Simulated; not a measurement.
# NaMn: a trial structure relaxed, part 3 of 4

Aim: relax NaMn from this start, CoSn type (P6/mmm, No. 191), and see where it ends.

DFT PBE, scalar-relativistic, plane waves, PAW.

## Step 4: The relaxation

Input file input.yaml:

```yaml
crystal:
  lattice:
    - [6.2600964385, 0.0, 0.0]
    - [-3.1300482192, 5.4214025458, 0.0]
    - [0.0, 0.0, 5.2339673991]
  atoms:
    - { symbol: Na, position: [0.5, 0.0, 0.0] }
    - { symbol: Na, position: [0.5, 0.5, 0.0] }
    - { symbol: Na, position: [0.0, 0.5, 0.0] }
    - { symbol: Mn, position: [0.0, 0.0, 0.0], spin: 4.94 }
    - { symbol: Mn, position: [0.3333333333, 0.6666666667, 0.5], spin: 4.94 }
    - { symbol: Mn, position: [0.6666666667, 0.3333333333, 0.5], spin: 4.94 }
basis:
  ecutwfc: 420
kpoints:
  mp_grid: { grid: [6, 6, 8] }
hamiltonian:
  xc: pbe
scf:
  occupations: { method: gaussian, width: 0.1 }
output:
  forces: true
  stress: true
  eigenvalues: true
  populations: true
magnetization:
  spin_polarized: true
relax:
  adjacent_minimum: "off"
  f_tol: 0.01
  max_steps: 80
  cell: { stress_tol: 0.05 }
```

Run with:

```bash
$ dft run input.yaml --threads 1 --pin off --max-ram 2560MiB --backend cpu --events-out ev --progress --plain --runs-dir out
```

Log:

```text
Warning: RAYON_NUM_THREADS=1 ignored (pool sized by the plan → 1); use --threads N
Engine: dft, aarch64-unknown-linux-gnu
Pseudopotentials: kind: paw
Pseudopotential: Na, paw, valence charge 9, recommended cutoff 420 eV (normal), Na.paw
Pseudopotential: Mn, paw, valence charge 15, recommended cutoff 420 eV (normal), Mn.paw
Functional definition: PBE
  parameter kappa = 0.804
  parameter beta = 0.06672455060314922
  exchange = pbe_x(kappa = kappa, mu = beta*pi^2/3)
  correlation = pbe_c(beta = beta)
Crystal: 6 atoms, lattice volume = 177.633 Å³
Basis set: ecut = 420 eV, 3497 PW (Γ), exchange–correlation on 90×90×72 points (8 copies of the dense FFT grid, shifted against one another)
Bands: 53, of which v1, the nominal top of the filled ones, is band 36 counted from 1 (35 counted from 0)
Symmetry: 24 space group operations
Space group: P6/mmm (ITA 191), of the structure as read, at distance tolerance 5.6e-5 Å
Magnetic group: BNS 191.233 (UNI 1463), of the structure as read, at distance tolerance 5.6e-5 Å
k-points: 35 of 288
Non-local potential: Na, projectors of the file, l = 0: 3, l = 1: 2, l = 2: 1
Non-local potential: Mn, projectors of the file, l = 0: 3, l = 1: 2, l = 2: 3, l = 3: 1
PAW form: soft (Blöchl's): semilocal exchange-correlation on the pseudo side does not see the compensation charge
PAW one-centre angular grid: Na, 110 points (default); XC on 64 Gauss nodes
PAW one-centre angular grid: Mn, 590 points (default); XC on 64 Gauss nodes
Initial density: superposition of atomic densities (chi_scale 0.1, normalization cell)
Starting moments: Σ|m| = 14.82 μB on 3 of 6 sites
Initial wavefunctions: pseudopotential atomic-orbital guess
Functional: x = pbe(κ = 0.804, μ = 0.2195149727645171), c = pbe(β = 0.06672455060314922)
iter 1 solved again at ethr=1.24e-3 eV; its pass at ethr=3.10e-3 eV (dr2=8.92e-1 eV) is discarded
SCF iter   1: F=—  HF=-16147.318339 eV  |F-HF|=—  |Δ(HF+E_count)|=         —  Δρ=1.76e-2 (↑8.94e-3 ↓1.76e-2)  dr2=8.91e-1  dr2_m=5.33e-2  M=14.150 μB ∫|m|=14.402 μB  β_m=0.30  ethr=1.24e-3  ⟨swp⟩=1.3  Hψ=18665  notcnv=0
Mixer restart at iter 1: flushing history
preconditioner: auto → Kerker (q_TF=auto, 2.347 Å⁻¹)  [metal: Δε(μ)=0.022 eV  Ē_g=5.507 eV  σ=0.100 eV  W_gap=0.12  n_scr=44 (ndim 8)  ℏωp=13.6 eV  f_vac=0.036  D(μ)=5.79/eV (n_scr^D=46)]
spin=Collinear: Kerker preconditioning applied to the charge; magnetization (m = ρ↑ − ρ↓) channel mixes plain (no charge-response kernel on spin).
SCF iter   2: F=—  HF=-16147.569468 eV  |F-HF|=—  |Δ(HF+E_count)|=   2.51e-1  Δρ=1.24e-2 (↑3.05e-3 ↓1.24e-2)  dr2=2.95e-1  dr2_m=6.49e-2  M=14.075 μB ∫|m|=14.372 μB  β_m=0.48  ethr=1.24e-3  ⟨swp⟩=2.2  Hψ=5533  notcnv=0
SCF iter   3: F=—  HF=-16147.896228 eV  |F-HF|=—  |Δ(HF+E_count)|=         —  Δρ=8.98e-3 (↑3.85e-3 ↓8.98e-3)  dr2=1.06e-1  dr2_m=6.11e-2  M=13.763 μB ∫|m|=14.174 μB  β_m=0.48  ethr=4.09e-4  ⟨swp⟩=2.1  Hψ=5902  notcnv=0  defer=238
Mixer restart at iter 3: flushing history
SCF iter   4: F=—  HF=-16147.942329 eV  |F-HF|=—  |Δ(HF+E_count)|=   4.61e-2  Δρ=5.44e-3 (↑3.65e-3 ↓5.44e-3)  dr2=4.24e-2  dr2_m=2.99e-2  M=13.705 μB ∫|m|=14.156 μB  β_m=0.74  ethr=1.47e-4  ⟨swp⟩=2.0  Hψ=5112  notcnv=0  defer=305
SCF iter   5: F=—  HF=-16147.960633 eV  |F-HF|=—  |Δ(HF+E_count)|=   1.83e-2  Δρ=1.50e-3 (↑1.50e-3 ↓1.02e-3)  dr2=1.38e-2  dr2_m=3.33e-4  M=13.605 μB ∫|m|=14.128 μB  β_m=0.65  ethr=5.89e-5  ⟨swp⟩=2.0  Hψ=5162  notcnv=0  defer=316
SCF iter   6: F=—  HF=-16147.956625 eV  |F-HF|=—  |Δ(HF+E_count)|=   4.01e-3  Δρ=9.28e-4 (↑5.25e-4 ↓9.28e-4)  dr2=4.02e-3  dr2_m=2.82e-4  M=13.616 μB ∫|m|=14.147 μB  β_m=0.82  ethr=1.91e-5  ⟨swp⟩=2.0  Hψ=6476  notcnv=0  defer=316
SCF iter   7: F=—  HF=-16147.957622 eV  |F-HF|=—  |Δ(HF+E_count)|=   9.97e-4  Δρ=3.57e-4 (↑2.83e-4 ↓3.57e-4)  dr2=1.48e-3  dr2_m=1.44e-5  M=13.631 μB ∫|m|=14.161 μB  β_m=0.89  ethr=5.58e-6  ⟨swp⟩=2.0  Hψ=5343  notcnv=0  defer=316
SCF iter   8: F=—  HF=-16147.957646 eV  |F-HF|=—  |Δ(HF+E_count)|=   2.35e-5  Δρ=3.33e-4 (↑3.33e-4 ↓3.11e-4)  dr2=7.39e-4  dr2_m=1.35e-5  M=13.629 μB ∫|m|=14.161 μB  β_m=0.78  ethr=2.06e-6  ⟨swp⟩=2.0  Hψ=5824  notcnv=0  defer=316
SCF iter   9: F=—  HF=-16147.957554 eV  |F-HF|=—  |Δ(HF+E_count)|=   9.15e-5  Δρ=1.47e-4 (↑8.46e-5 ↓1.47e-4)  dr2=1.83e-4  dr2_m=3.87e-6  M=13.627 μB ∫|m|=14.162 μB  β_m=0.89  ethr=1.03e-6  ⟨swp⟩=2.0  Hψ=5763  notcnv=0  defer=316
SCF iter  10: F=—  HF=-16147.957573 eV  |F-HF|=—  |Δ(HF+E_count)|=   1.85e-5  Δρ=6.03e-5 (↑2.28e-5 ↓6.03e-5)  dr2=1.15e-5  dr2_m=1.62e-6  M=13.628 μB ∫|m|=14.161 μB  β_m=0.94  ethr=2.54e-7  ⟨swp⟩=2.0  Hψ=4465  notcnv=0  defer=316
SCF iter  11: F=—  HF=-16147.957570 eV  |F-HF|=—  |Δ(HF+E_count)|=   3.13e-6  Δρ=3.45e-5 (↑1.42e-5 ↓3.45e-5)  dr2=5.26e-6  dr2_m=2.49e-7  M=13.628 μB ∫|m|=14.161 μB  β_m=0.97  ethr=1.60e-8  ⟨swp⟩=2.4  Hψ=4768  notcnv=0  defer=316
SCF iter  12: F=—  HF=-16147.957571 eV  |F-HF|=—  |Δ(HF+E_count)|=   1.83e-6  Δρ=1.14e-5 (↑6.88e-6 ↓1.14e-5)  dr2=3.33e-7  dr2_m=6.16e-8  M=13.627 μB ∫|m|=14.161 μB  β_m=0.88  ethr=7.30e-9  ⟨swp⟩=2.0  Hψ=4521  notcnv=0  defer=316
SCF iter  13: F=—  HF=-16147.957572 eV  |F-HF|=—  |Δ(HF+E_count)|=   1.22e-7  Δρ=8.37e-6 (↑1.84e-6 ↓8.37e-6)  dr2=1.87e-7  dr2_m=2.82e-8  M=13.627 μB ∫|m|=14.161 μB  β_m=0.94  ethr=4.62e-10  ⟨swp⟩=2.0  Hψ=5950  notcnv=0  defer=316
SCF iter  14: F=—  HF=-16147.957572 eV  |F-HF|=—  |Δ(HF+E_count)|=   6.80e-8  Δρ=1.01e-6 (↑9.83e-7 ↓1.01e-6)  dr2=9.61e-9  dr2_m=2.06e-10  M=13.627 μB ∫|m|=14.161 μB  β_m=0.97  ethr=2.60e-10  ⟨swp⟩=2.0  Hψ=4518  notcnv=0  defer=316
SCF iter  15: F=-16147.957572 eV  HF=-16147.957572 eV  |F-HF|=1.50e-8  |Δ(HF+E_count)|=   4.97e-9  Δρ=1.87e-6 (↑1.41e-6 ↓1.87e-6)  dr2=1.63e-8  dr2_m=7.24e-10  M=13.627 μB ∫|m|=14.161 μB  ethr=1.34e-11  ⟨swp⟩=7.0  Hψ=14313  notcnv=0
SCF 1 converged in 15 iterations: F = -16147.957572 eV  dr2 = 1.63e-8
relax step   1: F+E_penalty+E_count = -16147.95757160 eV  Δ(F+E_penalty+E_count) = +0.000e0 eV  max|allowed force component| = 1.773e-17 eV/Å  Δτ_max = 0.0000 Å  P = +0.206 GPa  Ω = 177.633 Å³  (15 SCF iters, dr2 threshold 1.00e-7 eV, accepted)
[... 16 lines left out ...]
relax step   2: F+E_penalty+E_count = -16147.95876675 eV  Δ(F+E_penalty+E_count) = -1.195e-3 eV  max|allowed force component| = 4.163e-17 eV/Å  Δτ_max = 0.0000 Å  P = +0.136 GPa  Ω = 178.660 Å³  energy of the carried Pulay correction = -1.263e-4 eV  (8 SCF iters, dr2 threshold 1.70e-7 eV, accepted)
[... 15 lines left out ...]
relax step   3: F+E_penalty+E_count = -16147.95967521 eV  Δ(F+E_penalty+E_count) = -9.085e-4 eV  max|allowed force component| = 3.354e-17 eV/Å  Δτ_max = 0.0000 Å  P = +0.002 GPa  Ω = 180.731 Å³  energy of the carried Pulay correction = -3.786e-4 eV  (10 SCF iters, dr2 threshold 7.84e-8 eV, accepted)
[... 16 lines left out ...]
relax step   4: F+E_penalty+E_count = -16147.96004356 eV  Δ(F+E_penalty+E_count) = -3.684e-4 eV  max|allowed force component| = 3.277e-17 eV/Å  Δτ_max = 0.0000 Å  P = +0.000 GPa  Ω = 180.731 Å³  stress off target by 6.80e-3 GPa  SCF on the basis re-selected at this cell (its energy is not comparable with the rows above)  (12 SCF iters)
basis re-selected at this cell: Δ(F+E_penalty+E_count) = -3.684e-4 eV, ΔP = -0.001 GPa vs the last step (what re-selecting the basis moved, of the pressure what is left beyond the Pulay correction that the steps carried, after the strain that the cell walked since its last selection, with what the two solves' SCF thresholds leave and, on support functions, any second-order correction that the steps lacked; it is no measure of the basis error at this ecutwfc). This SCF's stress stands 6.80e-3 GPa from its target on what of the cell is left free (relax.cell.stress_tol is 5.00e-2 GPa) and its largest allowed force component is 3.28e-17 eV/Å (relax.f_tol is 1.00e-2 eV/Å): within both
an SCF from ferrimagnetic starting moments (0.00, 0.00, 0.00, 4.94, -4.94, 4.94 Bohr magnetons, atom by atom) was not made, so that it is not known whether that order lies lower: the deck asks for what bars it, or types moments that do (magnetization.spin_polarized, in the input reference, names some of the keys), or the run goes by scf.lower_state_search: light, the default, which as a rule tries one only behind a close that has lost an order of both signs, or on which an open d or half-filled 4f shell of a PAW file has lost a moment that was set nearer to Hund's than to what is left; or, under a Hubbard U, one that names an f shell that the input leaves bare beside given moments, or a larger moment for a shell of low spin that is given one. standard, with a start from the atoms, tries one behind each close (in a relaxation, ahead of its steps or at their end). To set out from that order, type those moments (crystal.atoms[].spin; where shells were raised to Hund's moment, beside crystal.symmetry.detect: false) under scf.lower_state_search: light. The bands of the close that named these starting moments, or of the one ahead of a search that led to it (under cold or Methfessel-Paxton smearing those of the Gaussian ahead of it) read a cost of +26.12 meV for the turn to them, carried on from a small turn (+26.12 by the pairs of d shells alone)
SCF converged after 12 iterations
Magnetization: 13.6575 μB (42.8287 up, 29.1713 down)
Absolute magnetization: 14.1964 μB (∫|ρ↑−ρ↓|, with the PAW one-centre terms)
Spin contamination: 0.4020 ħ² per cell (⟨S²⟩ above its minimum at these occupations)
Per-site moments (μB) at R_I (Å): [(-0.042246579400372, 1.3019567955118476), (-0.042246579400372755, 1.3019567955118478), (-0.042246579400371825, 1.3019567955118476), (4.518817994654718, 1.3019567955118476), (4.475633969547467, 1.3159734478327718), (4.4756339695474665, 1.3159734478327718)]
Free energy (F): -16147.960044 eV
Harris-Foulkes:  -16147.960044 eV  (|F-HF|=1.82e-12)
Internal energy: -16147.927348 eV  (E = F + TS)
E sigma→0 (E₀):  -16147.943696 eV
Entropy (-TS):   -0.032695 eV (-5.449 meV/atom)
Fermi energy:    4.171055 eV
--- Per-component energies (eV) ---
  E_band       = -1868.414741
  E_kinetic    = 1248.570019
  E_local      = -12509.652778  (includes V_loc(G=0)·N_el)
  E_nonlocal   = 1107.507098
  E_hartree    = 4948.737278
  E_xc         = -441.202266
  E_vxc        = -564.096298  (∫ρ·V_xc dr)
  E_paw        = -4710.716277  (= ΣΔE_a)
  E_vpaw       = -1048.217294  (= ΣTr[D̂ρ^β])
  E_aug_tail   = -0.000054  (compensation charges beyond the density's cutoff)
  E_ewald      = -5791.170369
  E_smearing   = -0.032695  (= −TS)
  E_closure    = 0.000000  (closes the sum)
  Σ components = -16147.960044   (vs F -16147.960044, Δ=0.00e0)
--- Forces (eV/Å), atoms counted from 1 ---
  atom   1  Na    -0.00000000    -0.00000000     0.00000000
  atom   2  Na     0.00000000     0.00000000     0.00000000
  atom   3  Na    -0.00000000    -0.00000000     0.00000000
  atom   4  Mn     0.00000000     0.00000000     0.00000000
  atom   5  Mn    -0.00000000    -0.00000000    -0.00000000
  atom   6  Mn     0.00000000     0.00000000     0.00000000
  max |Σ_I F_I| component: 1.16e-17 eV/Å
--- Stress (GPa, compression-positive) ---
        0.003783       0.000000       0.000000
        0.000000       0.003783       0.000000
        0.000000       0.000000      -0.006796
  P = ⅓ Tr σ = 0.0003 GPa (0.003 kbar)
--- Band table (eV; the first three rows and the last of 70) ---
  k-point 0 ↑: bands = ["-78.0778", "-77.9289", "-77.9287", "-48.1276", "-48.1182", "-48.1182", "-46.9249", "-46.7795", "-46.7795", "-46.7048", "-46.7048", "-46.7020", "-46.7020", "-46.6213", "-46.6208", "-20.1551", "-20.0888", "-20.0888", "-20.0440", "-20.0260", "-20.0260", "-20.0173", "-20.0162", "-20.0162", "-0.6427", "0.6929", "0.7933", "0.7933", "0.7938", "0.7938", "0.8704", "0.8978", "0.8978", "0.9035", "0.9035", "0.9061", "0.9745", "0.9745", "1.0859", "1.0859", "3.2219", "3.8609", "4.7897", "5.0352", "5.0352", "5.1002", "5.1002", "7.3805", "7.8575", "9.1273", "10.1580", "10.1580", "10.4026"]
[... 3 lines left out ...]
--- Relaxed structure (3 steps of the walk, 3 accepted, 1 SCFs on fresh bases) ---
  F+E_penalty+E_count = -16147.96004356 eV   max|allowed force component| = 3.277e-17 eV/Å   (the final SCF, on the basis selected at the relaxed cell)
  cell:  # Å, volume = 180.7307 Å³
    - [6.31251779642108, -2.9109239877722295e-11, 0.0]
    - [-3.1562588981853303, 5.466800773556575, 0.0]
    - [0.0, 0.0, 5.237161816325738]
  atoms:
    - { symbol: Na, position: [0.5, 0.0, 0.0] }
    - { symbol: Na, position: [0.5, 0.5, 0.0] }
    - { symbol: Na, position: [2.7755575615628914e-17, 0.5000000000000001, 0.0] }
    - { symbol: Mn, position: [2.1134206335604237e-35, -9.553395657494533e-35, 0.0] }
    - { symbol: Mn, position: [0.3333333333333333, 0.6666666666666667, 0.5000000000000001] }
    - { symbol: Mn, position: [0.6666666666666669, 0.33333333333333337, 0.5000000000000001] }
--- Löwdin populations: 6 sites ---
  site symbol       q [e]    m [muB]
     0     Na      9.0171    -0.0979
     1     Na      9.0171    -0.0979
     2     Na      9.0171    -0.0979
     3     Mn     14.6990     4.7504
     4     Mn     14.7709     4.6675
     5     Mn     14.7709     4.6675
  spilling = 0.009833 (of n_electrons = 72.000000)
```

It took 3.3 min on 1 thread of Arm Neoverse V1, shared host; peak memory 0.75 GiB.

The steps of the relaxation:

| step | E - E(step 1) (eV/cell) | largest force component (eV/Å) | pressure (GPa) | volume (Å³) |
| --- | --- | --- | --- | --- |
| 1 | 0.0000 | 0.0000 | 0.21 | 177.63 |
| 2 | -0.0012 | 0.0000 | 0.14 | 178.66 |
| 3 | -0.0021 | 0.0000 | 0.00 | 180.73 |
| 4 | -0.0025 | 0.0000 | 0.00 | 180.73 |

Step 1 is the start. Step 4 repeats the geometry before it on a plane-wave basis chosen anew for that cell, so its energy need not be comparable with the rows above.

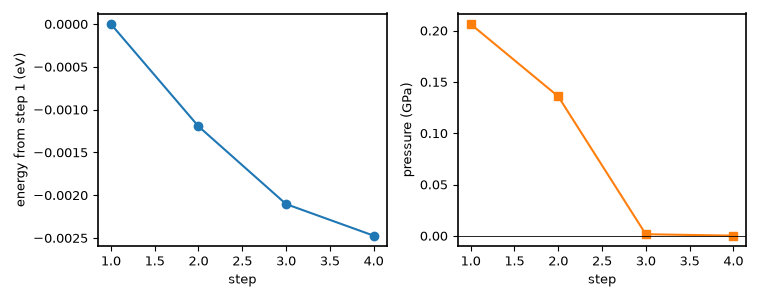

Energy and pressure along the relaxation.

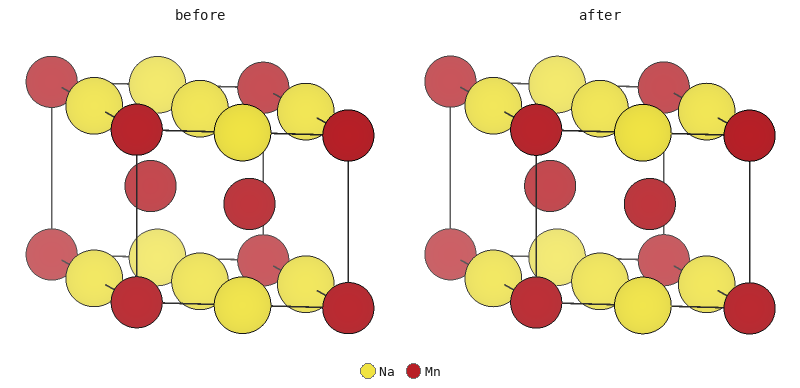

The structure before (left) and after (right) the relaxation, drawn at the same scale. The change is too small to see at this scale.

|  | before | after | change |
| --- | --- | --- | --- |
| a (Å) | 6.260 | 6.313 | +0.8 % |
| b (Å) | 6.260 | 6.313 | +0.8 % |
| c (Å) | 5.234 | 5.237 | +0.1 % |
| volume (Å³/atom) | 29.61 | 30.12 | +1.7 % |
| shortest distance (Å) | 3.130 | 3.156 | +0.8 % |
| space group (0.01 Å) | P6/mmm | P6/mmm | same |

Forces and stress were held to the start's 24 operations: a distortion of lower symmetry was not tested.

By site:

```csv
atom,moment in the atom's sphere (μB),Löwdin electrons
Na1,-0.04,9.02
Na2,-0.04,9.02
Na3,-0.04,9.02
Mn4,4.52,14.70
Mn5,4.48,14.77
Mn6,4.48,14.77
```

The Löwdin counts miss 0.71 of the 72 electrons, which the atomic orbitals do not span, so they are no charges.

(Continued in part 4 of 4.)
